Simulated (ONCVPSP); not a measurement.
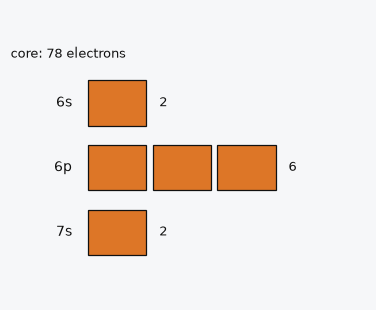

The valence shells of the reference configuration: a box for each of the 2l + 1 orbitals, shaded by the share of the shell that is filled, with the electron count at the right. The shells are those of the unaltered input.

**Pseudopotential generation for Ra**

System: radium (Ra, Z = 88), core [Xe] 4f14 5d10, reference valence 6s2 6p6 7s2, valence charge 10. (This line and the method describe the unaltered input from which the odd one was made.)
Method: ONCV potential, PBEsol, scalar-relativistic, made with ONCVPSP 4.0.1.

### Outcome

| quantity | value |
| --- | --- |
| outcome | generated, with a ghost state |
| ghost flags of the generator | 4 GHOST(-), 2 GHOST(+) |
| largest excitation error printed | 11 meV |
| hardware | 1 CPU thread, shared host |
| wall time | 5.7 s |

### What is odd here

One thing in this input was made odd on purpose: dvloc0 set to -20.00 Ha. The program ran to the end. The all-electron atom is untouched: its total energy equals that from the unaltered input (−24968.0049 Ha). The pseudo-atom's total energy moves by +0.00012 Ha, so the potential, or the configuration in which it is tested, is another one. The potential has a bound ghost state, so it can't be used as it stands. Warnings of the program, in the generation or the tests: wellstate: moderately localized bound state found for n= 6 l= 2; wellstate: negative energy specified for n= 7 l= 1.

### Input file
```
# ATOM AND REFERENCE CONFIGURATION
# atsym  z   nc   nv     iexc    psfile
  Ra 88.00   13    3  -116133      upf
#
#   n    l    f
    1    0    2.00
    2    0    2.00
    2    1    6.00
    3    0    2.00
    3    1    6.00
    3    2   10.00
    4    0    2.00
    4    1    6.00
    4    2   10.00
    4    3   14.00
    5    0    2.00
    5    1    6.00
    5    2   10.00
    6    0    2.00
    6    1    6.00
    7    0    2.00
#
# PSEUDOPOTENTIAL AND OPTIMIZATION
# lmax
    2
#
#   l,   rc,      ep,       ncon, nbas, qcut
    0    3.15    0.00    3    7    3.50
    1    2.65    0.00    4    9    5.90
    2    3.10    0.09    4    8    3.00
#
# LOCAL POTENTIAL
# lloc, lpopt,  rc(5),   dvloc0
    4    5    2.10  -20.00
#
# VANDERBILT-KLEINMAN-BYLANDER PROJECTORs
# l, nproj, debl
    0    2    1.60
    1    2    0.50
    2    2    2.80
#
# MODEL CORE CHARGE
# icmod, fcfact, rcfact
    3    1.75    1.45
#
# LOG DERIVATIVE ANALYSIS
# epsh1, epsh2, depsh
   -3.00    5.00    0.02
#
# OUTPUT GRID
# rlmax, drl
    6.00    0.01
#
# TEST CONFIGURATIONS
# ncnf
    4
# nvcnf
#   n    l    f
    3
    6    0    2.00
    6    1    6.00
    7    0    1.00
#
    3
    6    0    2.00
    6    1    6.00
    7    0    0.00
#
    3
    6    0    2.00
    6    1    6.00
    7    0    1.50
#
    4
    6    0    2.00
    6    1    6.00
    7    0    0.00
    7    1    2.00
#
```

Command:
```bash
oncvpsp.x < Ra.dat > Ra.out
```

### Output (extracts)
```
ONCVPSP  (Optimized Norm-Conservinng Vanderbilt PSeudopotential)
scalar-relativistic version 4.0.1

#   n    l    f        energy (Ha)
    1    0    2.00    -3.8296383E+03
    2    0    2.00    -7.0380693E+02
    2    1    6.00    -5.9279387E+02
    3    0    2.00    -1.7457528E+02
    3    1    6.00    -1.4340607E+02
    3    2   10.00    -1.1456710E+02
    4    0    2.00    -4.2815904E+01
    4    1    6.00    -3.2622048E+01
    4    2   10.00    -2.1759299E+01
    4    3   14.00    -1.0015596E+01
    5    0    2.00    -8.9094681E+00
    5    1    6.00    -5.8637761E+00
    5    2   10.00    -2.5423962E+00
    6    0    2.00    -1.2872864E+00
    6    1    6.00    -6.1018337E-01
    7    0    2.00    -1.2153654E-01

Reference configufation results
  iterations    23
  all-electron total energy (Ha)   -2.49680049D+04

Begin loop to  construct optimized pseudo wave functions
and semi-local pseudopoentials for all angular momenta

Calculating optimized projector #   1

 for l=   0

    Fraction of norm inside rc  0.987049
    Optimizing pswf for qcut=   3.49 a_B^-1,  ecut=   6.11 Ha
    Residual kinetic energy error=  1.73D-06 Ha

    Energy error per electron        Cutoff
         Ha          eV             Ha
         0.01000     0.27211        1.73
         0.00100     0.02721        2.40
         0.00010     0.00272        3.07
         0.00001     0.00027        5.13

Calculating optimized projector #   2

 for l=   0

    Fraction of norm inside rc  0.141753
    Optimizing pswf for qcut=   3.49 a_B^-1,  ecut=   6.11 Ha
    Residual kinetic energy error=  1.15D-05 Ha

    Energy error per electron        Cutoff
         Ha          eV             Ha
         0.01000     0.27211        1.41
         0.00100     0.02721        2.47
         0.00010     0.00272        4.81
         0.00001     0.00027        6.59

WARNING wellstate: negative energy specified for n= 7 l=  1
WARNING scattering state with energy  0.25000000
WARNING will be used for the first projector

   Wellstate for l =  1  n =  7
     eigenvalue =   0.2500
     asymptotic potential =   0.7500
     half-point radius =  4.9362

Calculating optimized projector #   1

 for l=   1

    Fraction of norm inside rc  0.802333
    Optimizing pswf for qcut=   5.90 a_B^-1,  ecut=  17.38 Ha
    Residual kinetic energy error=  1.87D-08 Ha

    Energy error per electron        Cutoff
         Ha          eV             Ha
         0.01000     0.27211        6.57
         0.00100     0.02721        9.75
         0.00010     0.00272       12.04
         0.00001     0.00027       13.77

Calculating optimized projector #   2

 for l=   1

    Fraction of norm inside rc  0.144092
    Optimizing pswf for qcut=   5.90 a_B^-1,  ecut=  17.38 Ha
    Residual kinetic energy error=  4.97D-08 Ha

    Energy error per electron        Cutoff
         Ha          eV             Ha
         0.01000     0.27211        6.16
         0.00100     0.02721        9.71
         0.00010     0.00272       12.23
         0.00001     0.00027       14.09

WARNING wellstate: moderately localized bound state found for n= 6 l=  2
WARNING scattering state with energy  0.05000000
WARNING will be used for the first projector

   Wellstate for l =  2  n =  7
     eigenvalue =   0.0500
     asymptotic potential =   0.5500
     half-point radius = 26.4522

   Wellstate for l =  2  n =  9
     eigenvalue =   2.8500
     asymptotic potential =   3.3500
     half-point radius =  5.1463

Calculating optimized projector #   1

 for l=   2

    Fraction of norm inside rc  0.079456
    Optimizing pswf for qcut=   3.00 a_B^-1,  ecut=   4.50 Ha
    Residual kinetic energy error=  6.34D-06 Ha

    Energy error per electron        Cutoff
         Ha          eV             Ha
         0.01000     0.27211        1.54
         0.00100     0.02721        2.65
         0.00010     0.00272        3.54
         0.00001     0.00027        4.33

Calculating optimized projector #   2

 for l=   2

    Fraction of norm inside rc  0.218054
    Optimizing pswf for qcut=   3.00 a_B^-1,  ecut=   4.50 Ha
    Residual kinetic energy error=  4.48D-02 Ha

    Energy error per electron        Cutoff
         Ha          eV             Ha
         0.01000     0.27211        5.41
         0.00100     0.02721        6.97
         0.00010     0.00272       17.83
         0.00001     0.00027       30.82

Construct Vanderbilt / Kleinmman-Bylander projectors

B matrix Hermiticity error, ll=   0
   1   2    8.2023E-05

  Orthonormal projector coefficients  2.0180E+01  5.4996E+00

B matrix Hermiticity error, ll=   1
   1   2    7.6146E-05

  Orthonormal projector coefficients  1.7651E+01  4.3505E+00

B matrix Hermiticity error, ll=   2
   1   2   -4.5281E-05

  Orthonormal projector coefficients  1.5702E+01  3.0804E+00

Model core correction analysis
  based on d2Exc/dn_idn_j

d2excae - all-electron derivatives

   -2.253783D-02   -1.803837D-02   -1.461261D-03
   -1.803830D-02   -1.997769D-02   -3.516538D-03
   -1.461065D-03   -3.515679D-03   -2.428514D-02

d2excps - pseudofunction derivatives with no core correction

   -4.283414D-02   -2.177736D-02   -3.396871D-03
   -2.177840D-02   -2.329320D-02   -3.787517D-03
   -3.397957D-03   -3.786648D-03   -2.445006D-02

rms 2nd derivative error    7.138111E-03

rmatch, rhocmatch    1.4746    1.9804

Teter function model core charge with specified parameters

d2excps - pseudofunction derivatives with core correction

   -2.999046D-02   -1.776737D-02   -2.381797D-03
   -1.776744D-02   -2.084786D-02   -3.592388D-03
   -2.381739D-03   -3.591534D-03   -2.435856D-02

rms 2nd derivative error    2.542038E-03

Pseudoatom total energy  -24.586850

Diagnostic tests using Vanderbilt-Kleinman-Bylander pseudopotentials
  1 or more projectors used as specified by nproj input data

   l    rcore       rmatch      e in        delta e   norm test  slope test

   0   3.1522649   3.2479745  -1.2872864   0.0000027   1.0001744   1.0001661
   0   3.1522649   3.2479745  -0.1215365   0.0000043   1.0000365   0.9999484

   1   2.6502159   2.7306822  -0.6101834  -0.0000013   1.0000634   1.0000684
   1   2.6502159   2.7306822   0.2500000   0.0000015   1.0002068   1.0002068

   2   3.1147754   3.2093468   0.0500000   0.0000004   1.0000252   1.0000252
   2   3.1147754   3.2093468   2.8500000   0.0000145   1.0002089   1.0002089

 Testing for bound ghosts
   n   l    E NL Schr. Eq   E Basis Diag.   E Cutoff

       0                      -13.242468     19.30  WARNING - GHOST(-)
       0                       -2.730681     19.30  WARNING - GHOST(-)
   1   0       -1.287284       -1.286592     19.30
   2   0       -0.121532       -0.116935     19.30

       1                      -11.403643     56.36  WARNING - GHOST(-)
   2   1       -0.610185       -0.610163     56.36

       2                       -5.854062     35.50  WARNING - GHOST(-)
   3   2       -0.048798       -0.043993     35.50

 Testing for highly-localized positive-energy ghosts
       l    <radius>/rc     E Basis Diag.   E Cutoff

       1        0.382042        1.595623     56.36  WARNING - GHOST(+)

       2        0.665143        3.952317     35.50  WARNING - GHOST(+)

Test configuration 0

   n   l     f        eae           eps        diff
   1   0  2.0000-3829.63832766
   2   0  2.0000 -703.80693173
   2   1  6.0000 -592.79386708
   3   0  2.0000 -174.57527647
   3   1  6.0000 -143.40607156
   3   2 10.0000 -114.56710273
   4   0  2.0000  -42.81590364
   4   1  6.0000  -32.62204833
   4   2 10.0000  -21.75929865
   4   3 14.0000  -10.01559593
   5   0  2.0000   -8.90946811
   5   1  6.0000   -5.86377610
   5   2 10.0000   -2.54239624
   6   0  2.0000   -1.28728637   -1.28728367    2.69D-06
   6   1  6.0000   -0.61018337   -0.61018467   -1.30D-06
   7   0  2.0000   -0.12153654   -0.12153225    4.28D-06

    Total energies and differences
      AE_ref= -2.49680049D+04  AE_tst= -2.49680049D+04  dif=  0.00D+00
      PS_ref= -2.45868499D+01  PS_tst= -2.45868499D+01  dif=  2.49D-14
      PSP excitation error= -2.49D-14

Test configuration 1

   n   l     f        eae           eps        diff
   1   0  2.0000-3829.85007194
   2   0  2.0000 -704.01852902
   2   1  6.0000 -593.00545359
   3   0  2.0000 -174.78683869
   3   1  6.0000 -143.61762968
   3   2 10.0000 -114.77866416
   4   0  2.0000  -43.02738017
   4   1  6.0000  -32.83350581
   4   2 10.0000  -21.97074013
   4   3 14.0000  -10.22703008
   5   0  2.0000   -9.12058359
   5   1  6.0000   -6.07474927
   5   2 10.0000   -2.75305833
   6   0  2.0000   -1.49670814   -1.49793782   -1.23D-03
   6   1  6.0000   -0.81724467   -0.81721284    3.18D-05
   7   0  1.0000   -0.28346222   -0.28356204   -9.98D-05

    Total energies and differences
      AE_ref= -2.49680049D+04  AE_tst= -2.49678038D+04  dif=  2.01D-01
      PS_ref= -2.45868499D+01  PS_tst= -2.43857079D+01  dif=  2.01D-01
      PSP excitation error= -6.53D-05

Test configuration 2

   n   l     f        eae           eps        diff
   1   0  2.0000-3830.09736643
   2   0  2.0000 -704.26553919
   2   1  6.0000 -593.25244253
   3   0  2.0000 -175.03377778
   3   1  6.0000 -143.86456071
   3   2 10.0000 -115.02560219
   4   0  2.0000  -43.27414921
   4   1  6.0000  -33.08023747
   4   2 10.0000  -22.21744063
   4   3 14.0000  -10.47371640
   5   0  2.0000   -9.36664845
   5   1  6.0000   -6.32053996
   5   2 10.0000   -2.99826134
   6   0  2.0000   -1.73924510   -1.74299350   -3.75D-03
   6   1  6.0000   -1.05471438   -1.05483997   -1.26D-04

    Total energies and differences
      AE_ref= -2.49680049D+04  AE_tst= -2.49674336D+04  dif=  5.71D-01
      PS_ref= -2.45868499D+01  PS_tst= -2.40151049D+01  dif=  5.72D-01
      PSP excitation error= -4.02D-04

Test configuration 3

   n   l     f        eae           eps        diff
   1   0  2.0000-3829.73922601
   2   0  2.0000 -703.90777366
   2   1  6.0000 -592.89470460
   3   0  2.0000 -174.67610591
   3   1  6.0000 -143.50689939
   3   2 10.0000 -114.66793179
   4   0  2.0000  -42.91670050
   4   1  6.0000  -32.72283783
   4   2 10.0000  -21.86008196
   4   3 14.0000  -10.11637645
   5   0  2.0000   -9.01012566
   5   1  6.0000   -5.96437824
   5   2 10.0000   -2.64287662
   6   0  2.0000   -1.38729370   -1.38776722   -4.74D-04
   6   1  6.0000   -0.70926930   -0.70924259    2.67D-05
   7   0  1.5000   -0.20042226   -0.20044591   -2.37D-05

    Total energies and differences
      AE_ref= -2.49680049D+04  AE_tst= -2.49679246D+04  dif=  8.03D-02
      PS_ref= -2.45868499D+01  PS_tst= -2.45065713D+01  dif=  8.03D-02
      PSP excitation error= -1.65D-05

Test configuration 4

   n   l     f        eae           eps        diff
   1   0  2.0000-3829.73846808
   2   0  2.0000 -703.90707843
   2   1  6.0000 -592.89395062
   3   0  2.0000 -174.67558005
   3   1  6.0000 -143.50636467
   3   2 10.0000 -114.66739884
   4   0  2.0000  -42.91619686
   4   1  6.0000  -32.72231869
   4   2 10.0000  -21.85955253
   4   3 14.0000  -10.11585069
   5   0  2.0000   -9.00942115
   5   1  6.0000   -5.96353217
   5   2 10.0000   -2.64177515
   6   0  2.0000   -1.38578896   -1.38882851   -3.04D-03
   6   1  6.0000   -0.70455917   -0.70460834   -4.92D-05
   7   1  2.0000   -0.07637373   -0.07637832   -4.59D-06

    Total energies and differences
      AE_ref= -2.49680049D+04  AE_tst= -2.49678265D+04  dif=  1.78D-01
      PS_ref= -2.45868499D+01  PS_tst= -2.44082286D+01  dif=  1.79D-01
      PSP excitation error= -2.53D-04
```
